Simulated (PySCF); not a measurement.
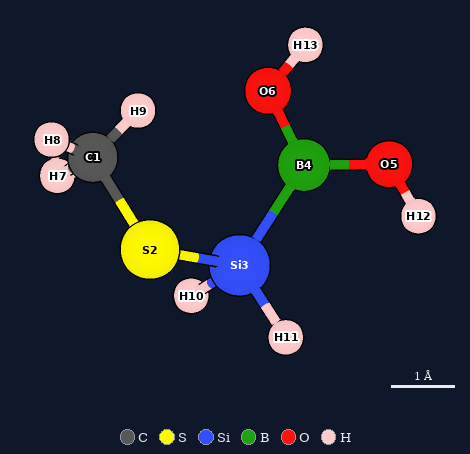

Fig. 1: The input geometry (ball-and-stick view, seen at a tilt; atoms are numbered from 1 in the order of the input). Bond lengths as drawn: B–O 1.33 to 1.40 Å, B–Si 1.94 Å, C–H 1.07 to 1.10 Å, C–S 1.84 Å, H–O 0.96 to 0.97 Å, H–Si 1.46 to 1.47 Å and S–Si 2.17 Å.

**CH₇BO₂SSi: geometry relaxation**

- system: CH₇BO₂SSi, SMILES CS[SiH2]B(O)O
- method: PBE0-D3(BJ)/def2-SVP geometry optimisation, gas phase (PySCF 2.14.0)

It belongs to a series of runs on one base structure; here: H on Si replaced by SCH3.

### The input
```
{"job": {"xc": "PBE0", "basis": "def2-SVP", "d3": "d3bj", "grid": 1, "shake": 0.01, "kind": "geom"}, "charge": 0, "multiplicity": 1}
C      2.266290    -0.344080    -0.184380
S      1.516030     0.955470     0.887440
Si    -0.390110     1.261760    -0.106240
B     -1.384660    -0.395820    -0.316070
O     -2.761050    -0.516480    -0.113630
O     -0.791350    -1.514300    -0.725850
H      2.494130     0.117250    -1.152760
H      3.168040    -0.658810     0.290880
H      1.542470    -1.131930    -0.286410
H     -0.059110     1.965820    -1.341010
H     -0.978630     2.266880     0.794850
H     -3.234860     0.257050     0.206120
H     -1.381390    -2.279710    -0.824540
```

The first line tells a small driver script what to run in PySCF; the rest is the geometry in Å.

Hardware: 1 CPU thread, shared host.

Command:
```bash
OMP_NUM_THREADS=1 python <driver script> task.json out
```

### The program's output
```
step   0  E = -904.54242493  max force = 0.055152
step   1  E = -904.55170284  max force = 0.010296
step   2  E = -904.55209557  max force = 0.002677
step   3  E = -904.55217940  max force = 0.001288
step   4  E = -904.55222332  max force = 0.002392
step   5  E = -904.55226448  max force = 0.002256
step   6  E = -904.55228031  max force = 0.001171
step   7  E = -904.55230688  max force = 0.000693
step   8  E = -904.55233100  max force = 0.001593
step   9  E = -904.55233555  max force = 0.001112
step  10  E = -904.55233512  max force = 0.000298
optimisation converged
```

### Trajectory as extended XYZ (Å, eV, eV/Å), 11 frames, from step=0 to step=10
```
13
Properties=species:S:1:pos:R:3:forces:R:3 step=0 energy=-24613.85310
C     2.2663   -0.3441   -0.1844   -0.8793   1.5627  -0.2256
S     1.5160    0.9555    0.8874   -0.0411  -0.2538   0.0898
Si   -0.3901    1.2618   -0.1062    1.7065   0.7706   0.8160
B    -1.3847   -0.3958   -0.3161   -2.8360  -0.5799   0.1272
O    -2.7611   -0.5165   -0.1136    0.7559   0.1246  -0.0220
O    -0.7913   -1.5143   -0.7258    0.9092  -1.0344  -0.4188
H     2.4941    0.1172   -1.1528    0.0948  -0.1945  -0.1546
H     3.1680   -0.6588    0.2909    0.8982  -0.4454   0.5107
H     1.5425   -1.1319   -0.2864   -0.2542  -0.8066  -0.1966
H    -0.0591    1.9658   -1.3410   -0.1357   0.2316  -0.8515
H    -0.9786    2.2669    0.7948   -0.4688   0.2100   0.2315
H    -3.2349    0.2571    0.2061    0.2065   0.0438  -0.0264
H    -1.3814   -2.2797   -0.8245    0.0440   0.3713   0.1202
13
Properties=species:S:1:pos:R:3:forces:R:3 step=1 energy=-24614.10556
C     2.2426   -0.3409   -0.2056    0.1151  -0.0926   0.1576
S     1.5092    0.9073    0.9018   -0.0602   0.0840  -0.0445
Si   -0.3253    1.3136   -0.1473   -0.0978  -0.2134   0.0279
B    -1.4361   -0.3970   -0.3398    0.5294  -0.0314   0.0476
O    -2.7323   -0.4938    0.0464   -0.2884  -0.0089   0.0656
O    -0.8093   -1.5232   -0.7932   -0.2314   0.3210   0.0071
H     2.5059    0.0955   -1.1775    0.0211   0.0183  -0.0558
H     3.1656   -0.6890    0.2898   -0.1551   0.0301  -0.0985
H     1.5552   -1.1867   -0.3464    0.0534  -0.0011  -0.0247
H    -0.1025    1.9820   -1.4718    0.0656   0.0251   0.0195
H    -1.0534    2.2706    0.7459    0.0116   0.0730  -0.0203
H    -3.0943    0.3167    0.4204    0.0527  -0.0810  -0.0739
H    -1.4185   -2.2723   -0.7863   -0.0159  -0.1230  -0.0076
13
Properties=species:S:1:pos:R:3:forces:R:3 step=2 energy=-24614.11625
C     2.2583   -0.3379   -0.2050    0.0104   0.0242   0.0187
S     1.5117    0.9061    0.9025    0.0085  -0.0033  -0.0168
Si   -0.3248    1.3038   -0.1399   -0.0841  -0.0766   0.0573
B    -1.4469   -0.3947   -0.3164    0.1377  -0.1045  -0.0688
O    -2.7532   -0.5014    0.0503   -0.0624   0.0281   0.0358
O    -0.8380   -1.5133   -0.7981   -0.0458   0.0900   0.0109
H     2.5269    0.1043   -1.1749   -0.0026   0.0024  -0.0009
H     3.1766   -0.6836    0.2898   -0.0155  -0.0035  -0.0009
H     1.5823   -1.1896   -0.3580   -0.0068  -0.0061  -0.0084
H    -0.0818    1.9603   -1.4670    0.0219  -0.0130  -0.0015
H    -1.0374    2.2897    0.7371    0.0226   0.0322  -0.0233
H    -3.1241    0.3077    0.4127   -0.0057   0.0131   0.0056
H    -1.4428   -2.2685   -0.7964    0.0219   0.0171  -0.0079
13
Properties=species:S:1:pos:R:3:forces:R:3 step=3 energy=-24614.11853
C     2.2592   -0.3361   -0.2019   -0.0228   0.0344  -0.0301
S     1.5079    0.9006    0.9093    0.0260  -0.0103   0.0229
Si   -0.3270    1.2934   -0.1347   -0.0096   0.0021   0.0241
B    -1.4486   -0.3993   -0.3121   -0.0662   0.0051  -0.0255
O    -2.7583   -0.4923    0.0577    0.0561  -0.0343  -0.0040
O    -0.8487   -1.5121   -0.8096   -0.0189   0.0102   0.0093
H     2.5345    0.1140   -1.1669   -0.0036  -0.0046   0.0109
H     3.1722   -0.6877    0.2951    0.0261  -0.0176   0.0202
H     1.5838   -1.1859   -0.3679   -0.0099  -0.0048  -0.0026
H    -0.0670    1.9353   -1.4658    0.0064  -0.0143  -0.0128
H    -1.0302    2.3009    0.7252    0.0052   0.0045  -0.0154
H    -3.1187    0.3203    0.4224    0.0020   0.0150   0.0116
H    -1.4523   -2.2681   -0.8141    0.0093   0.0147  -0.0087
13
Properties=species:S:1:pos:R:3:forces:R:3 step=4 energy=-24614.11972
C     2.2574   -0.3387   -0.1974   -0.0153   0.0086  -0.0309
S     1.5070    0.8935    0.9179    0.0053  -0.0062   0.0289
Si   -0.3236    1.2898   -0.1336    0.0208   0.0514   0.0024
B    -1.4539   -0.3945   -0.3118   -0.1230   0.0277   0.0141
O    -2.7607   -0.4913    0.0680    0.0609  -0.0062   0.0068
O    -0.8601   -1.5008   -0.8250    0.0453  -0.0463  -0.0336
H     2.5440    0.1181   -1.1558    0.0012  -0.0037   0.0074
H     3.1629   -0.7037    0.3042    0.0203  -0.0151   0.0118
H     1.5763   -1.1814   -0.3779   -0.0031  -0.0009   0.0011
H    -0.0476    1.9138   -1.4706    0.0036  -0.0173  -0.0085
H    -1.0174    2.3178    0.7086   -0.0061  -0.0055  -0.0042
H    -3.1153    0.3177    0.4465   -0.0035   0.0075   0.0067
H    -1.4621   -2.2574   -0.8365   -0.0064   0.0060  -0.0018
13
Properties=species:S:1:pos:R:3:forces:R:3 step=5 energy=-24614.12084
C     2.2525   -0.3501   -0.1878    0.0022  -0.0264  -0.0115
S     1.5029    0.8770    0.9334   -0.0173  -0.0054   0.0152
Si   -0.3151    1.2887   -0.1374    0.0499   0.0722  -0.0361
B    -1.4649   -0.3814   -0.3141   -0.1160   0.0551   0.0584
O    -2.7604   -0.4841    0.0992    0.0432   0.0106   0.0210
O    -0.8853   -1.4752   -0.8656    0.0740  -0.0719  -0.0654
H     2.5678    0.1180   -1.1313    0.0041   0.0006   0.0006
H     3.1397   -0.7449    0.3259   -0.0031  -0.0002  -0.0037
H     1.5589   -1.1759   -0.3986    0.0011   0.0033   0.0044
H    -0.0100    1.8759   -1.4855    0.0052  -0.0118   0.0055
H    -0.9935    2.3502    0.6741   -0.0182  -0.0145   0.0095
H    -3.0995    0.3165    0.5092   -0.0042  -0.0057  -0.0070
H    -1.4864   -2.2320   -0.8850   -0.0211  -0.0059   0.0090
13
Properties=species:S:1:pos:R:3:forces:R:3 step=6 energy=-24614.12128
C     2.2404   -0.3708   -0.1790    0.0129  -0.0450   0.0087
S     1.4987    0.8603    0.9434   -0.0251  -0.0006   0.0024
Si   -0.3026    1.2962   -0.1483    0.0404   0.0545  -0.0495
B    -1.4724   -0.3616   -0.3171   -0.0448   0.0510   0.0530
O    -2.7501   -0.4762    0.1416    0.0069   0.0140   0.0308
O    -0.9095   -1.4418   -0.9128    0.0560  -0.0602  -0.0579
H     2.5880    0.1026   -1.1081    0.0046   0.0010  -0.0054
H     3.1052   -0.7981    0.3478   -0.0154   0.0105  -0.0145
H     1.5297   -1.1748   -0.4168    0.0052   0.0059   0.0032
H     0.0301    1.8483   -1.5046    0.0067   0.0004   0.0145
H    -0.9669    2.3838    0.6391   -0.0196  -0.0125   0.0127
H    -3.0742    0.3140    0.5830   -0.0050  -0.0074  -0.0133
H    -1.5097   -2.1992   -0.9314   -0.0227  -0.0117   0.0153
13
Properties=species:S:1:pos:R:3:forces:R:3 step=7 energy=-24614.12200
C     2.2303   -0.3882   -0.1771    0.0106  -0.0302   0.0168
S     1.4964    0.8515    0.9421   -0.0143  -0.0008  -0.0060
Si   -0.2939    1.3064   -0.1605    0.0072   0.0123  -0.0356
B    -1.4728   -0.3479   -0.3199    0.0331   0.0226   0.0152
O    -2.7374   -0.4688    0.1700   -0.0178   0.0054   0.0289
O    -0.9210   -1.4250   -0.9357    0.0068  -0.0176  -0.0226
H     2.5949    0.0831   -1.1007    0.0024  -0.0001  -0.0064
H     3.0829   -0.8308    0.3569   -0.0145   0.0108  -0.0121
H     1.5093   -1.1798   -0.4247    0.0031   0.0030   0.0013
H     0.0502    1.8485   -1.5172    0.0068   0.0095   0.0119
H    -0.9555    2.3979    0.6238   -0.0093  -0.0039   0.0062
H    -3.0544    0.3182    0.6220   -0.0026  -0.0026  -0.0104
H    -1.5219   -2.1823   -0.9424   -0.0114  -0.0083   0.0129
13
Properties=species:S:1:pos:R:3:forces:R:3 step=8 energy=-24614.12265
C     2.2163   -0.4128   -0.1774    0.0008   0.0019   0.0138
S     1.4947    0.8438    0.9321    0.0038  -0.0003  -0.0084
Si   -0.2837    1.3207   -0.1807   -0.0266  -0.0307  -0.0056
B    -1.4690   -0.3318   -0.3237    0.0819  -0.0122  -0.0348
O    -2.7160   -0.4558    0.2080   -0.0246  -0.0099   0.0160
O    -0.9356   -1.4098   -0.9589   -0.0433   0.0278   0.0261
H     2.5968    0.0498   -1.0992   -0.0017  -0.0036  -0.0037
H     3.0566   -0.8673    0.3649   -0.0031   0.0023  -0.0026
H     1.4836   -1.1920   -0.4284   -0.0004  -0.0021  -0.0015
H     0.0692    1.8634   -1.5337    0.0033   0.0137   0.0026
H    -0.9445    2.4092    0.6092    0.0039   0.0069  -0.0053
H    -3.0236    0.3318    0.6650    0.0013   0.0053  -0.0003
H    -1.5379   -2.1664   -0.9406    0.0048   0.0010   0.0038
13
Properties=species:S:1:pos:R:3:forces:R:3 step=9 energy=-24614.12278
C     2.2068   -0.4286   -0.1773   -0.0044   0.0125   0.0075
S     1.4950    0.8424    0.9222    0.0085   0.0014  -0.0060
Si   -0.2781    1.3288   -0.1952   -0.0225  -0.0295   0.0064
B    -1.4654   -0.3224   -0.3261    0.0572  -0.0176  -0.0373
O    -2.6994   -0.4473    0.2360   -0.0140  -0.0127   0.0064
O    -0.9484   -1.4003   -0.9748   -0.0390   0.0266   0.0308
H     2.5950    0.0242   -1.1008   -0.0028  -0.0037  -0.0020
H     3.0405   -0.8881    0.3704    0.0033  -0.0016   0.0020
H     1.4668   -1.2016   -0.4261   -0.0011  -0.0025  -0.0018
H     0.0784    1.8733   -1.5460   -0.0005   0.0095  -0.0023
H    -0.9363    2.4176    0.5970    0.0058   0.0081  -0.0085
H    -2.9975    0.3412    0.6976    0.0024   0.0060   0.0045
H    -1.5508   -2.1564   -0.9401    0.0072   0.0036   0.0001
13
Properties=species:S:1:pos:R:3:forces:R:3 step=10 energy=-24614.12277
C     2.1971   -0.4428   -0.1764   -0.0047   0.0110   0.0012
S     1.4970    0.8465    0.9085    0.0046   0.0054  -0.0028
Si   -0.2740    1.3361   -0.2118   -0.0044  -0.0112   0.0102
B    -1.4612   -0.3146   -0.3282    0.0091  -0.0115  -0.0153
O    -2.6791   -0.4414    0.2691    0.0014  -0.0086  -0.0015
O    -0.9640   -1.3910   -0.9933   -0.0143   0.0095   0.0131
H     2.5908   -0.0041   -1.1044   -0.0019  -0.0019  -0.0006
H     3.0253   -0.9050    0.3771    0.0052  -0.0018   0.0029
H     1.4498   -1.2109   -0.4186   -0.0002  -0.0009  -0.0008
H     0.0831    1.8815   -1.5620   -0.0034   0.0006  -0.0050
H    -0.9278    2.4279    0.5800    0.0025   0.0048  -0.0073
H    -2.9641    0.3470    0.7393    0.0019   0.0022   0.0057
H    -1.5660   -2.1465   -0.9427    0.0041   0.0023   0.0001
```

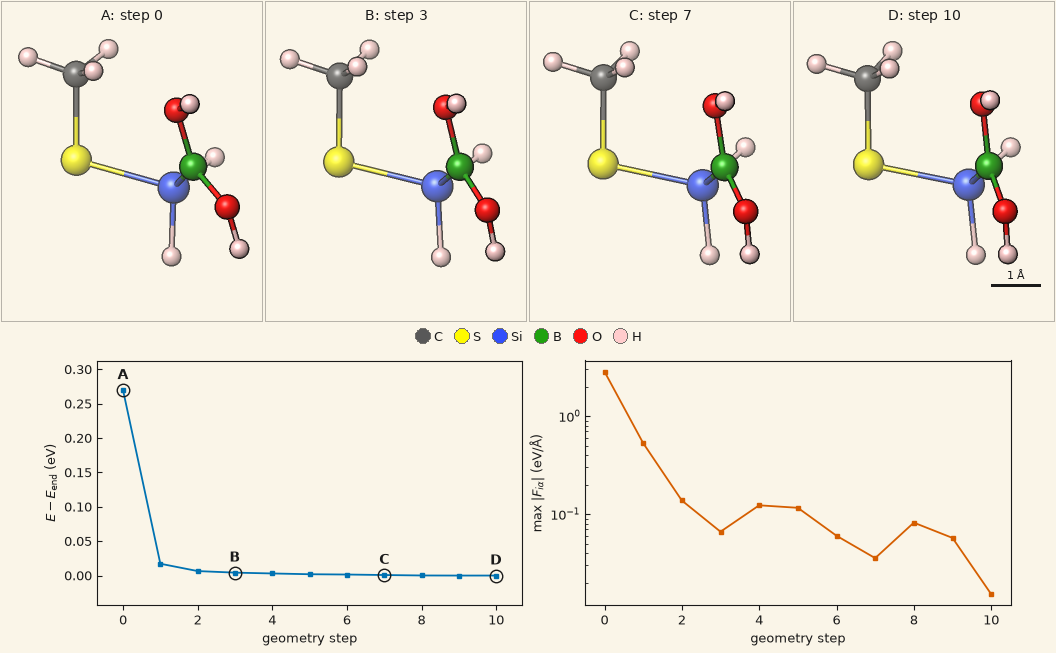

Fig. 2: Frames of the relaxation (ball-and-stick view, seen at a tilt) above the curves, on which the letters mark them (steps are counted from 0).

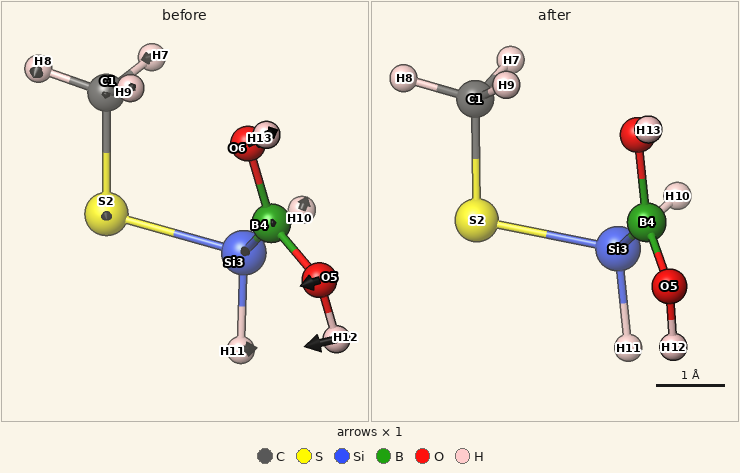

Fig. 3: Before (left) and after (right) the relaxation, at one scale (ball-and-stick view, seen at a tilt). The black arrows give the displacements, at true length. The largest move after the best rigid fit is that of H12, 0.50 Å. Largest moves by element: H 0.50 Å, O 0.33 Å, S 0.14 Å, Si 0.12 Å, C 0.09 Å, B 0.08 Å. Distances before and after: Si3–B4 1.944 → 2.037 Å, Si3–H10 1.459 → 1.499 Å, B4–O5 1.396 → 1.362 Å, C1–H8 1.067 → 1.098 Å. Among the angles that change: S2–Si3–H10 104.8° → 110.8°, S2–Si3–H11 99.6° → 104.5°, B4–Si3–H11 116.3° → 111.5°. After 10 geometry steps the energy has fallen by 0.270 eV. The largest force component goes from 2.8 to 0.015 eV/Å. (Atoms are counted from 1 in the order of the input.)

### Results in brief

| quantity | value |
| --- | --- |
| outcome | converged |
| total energy | −904.552335 hartree |
| dipole moment | 2.16 D |
| point group | C1 |
| wall time | 61 s |
| peak memory | 0.53 GiB |

Hardware: one thread of Arm Neoverse V2. The machine was shared with other jobs.
